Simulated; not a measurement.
# C₃H₂ClF (SMILES FC1=CC1Cl): what the fields show

The calculation's input:

```
crystal:
  periodic: [false, false, false]
  atoms:
    - {symbol: F, position_ang: [0.415953, -2.094463, -0.334423]}
    - {symbol: C, position_ang: [0.254769, -0.851449, 0.006887]}
    - {symbol: C, position_ang: [0.154652, 0.033261, 0.937234]}
    - {symbol: C, position_ang: [0.000685, 0.474118, -0.491641]}
    - {symbol: Cl, position_ang: [-1.623553, 0.912028, -1.122889]}
    - {symbol: H, position_ang: [0.123879, 0.365720, 1.959336]}
    - {symbol: H, position_ang: [0.734815, 1.092786, -1.000205]}
basis:
  gaussian: {orbitals: def2-TZVPP}
hamiltonian: {xc: pbe0, dispersion: d4}
output: {orbitals: {seedname: orbitals}}
```

Launched as:

```sh
dft run in.yaml --threads 2 --pin off --events-out ev --progress --plain --max-ram 4352MiB
```

Geometry: PBE0-D4/def2-TZVP.

Computed with RKS PBE0-D4/def2-TZVPP.

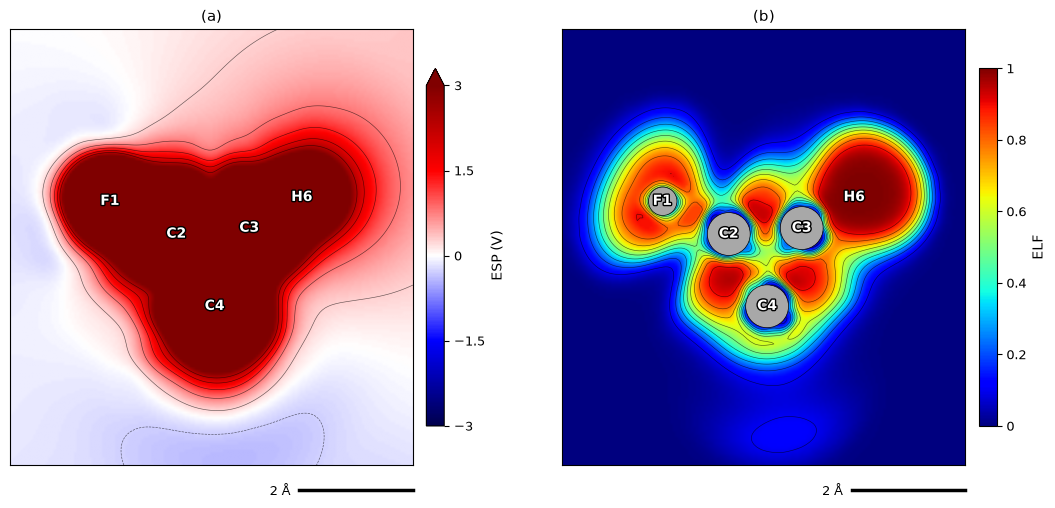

Figure 1. (a) electrostatic potential; (b) ELF on the plane of atoms C4, C3 and H6. Grey discs cover the atomic cores in the ELF map.

**What does the map show?**

The section cuts through F, C and H sites. C–C (1.29 Å): the ELF peaks at about 0.85 between the atoms (a short, multiple covalent bond). C–F (1.30 Å): the ELF peaks at about 0.85 between the atoms; a shared but strongly polarised pair. C–H (1.08 Å): the ELF climbs to about 1 towards the hydrogen, as it does in any bond to H; a covalent bond by its length. C–C (1.44 Å): the ELF peaks at about 0.85 between the atoms, as expected for a covalent bond. The ELF also peaks beside F1, away from the bonds: lone-pair regions. In this plane, outside the dense part of the molecule, the potential is most negative (−0.4 V) near Cl5, which lies off the plane.

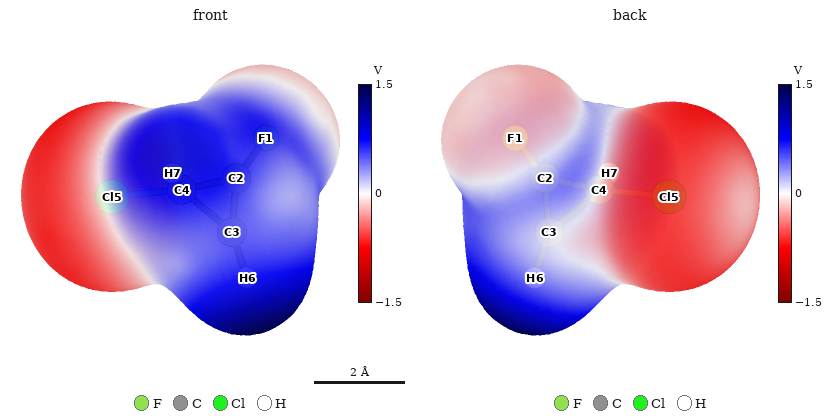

Figure 2. The electrostatic potential painted on the density surface at 0.001 e/bohr³, seen from the front and from behind; red is negative and blue positive.

**Where is the surface potential most negative and most positive?**

The most negative region (about −0.7 V) lies over Cl5, the most positive (about +1.5 V) over H6.

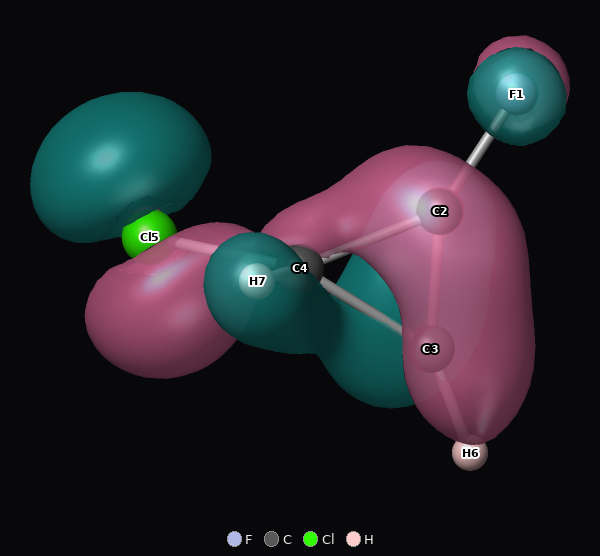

Figure 3. The HOMO at ±0.15 Å⁻³ᐟ² (teal and pink are the two phases), seen across its widest extent.

**What is the character of this orbital?**

It lies mainly on Cl5 (about 35 %), C3 (about 20 %), C2 (about 20 %), C4 (about 10 %) and F1 (about 5 %). Its energy is −8.16 eV.

A run of the PBE0-D4/def2-TZVPP single point behind this (7 atoms in its input) took 2.3 s (wall time) on 2 threads of Arm Neoverse V2. The host was shared with other jobs. The program was a development build.
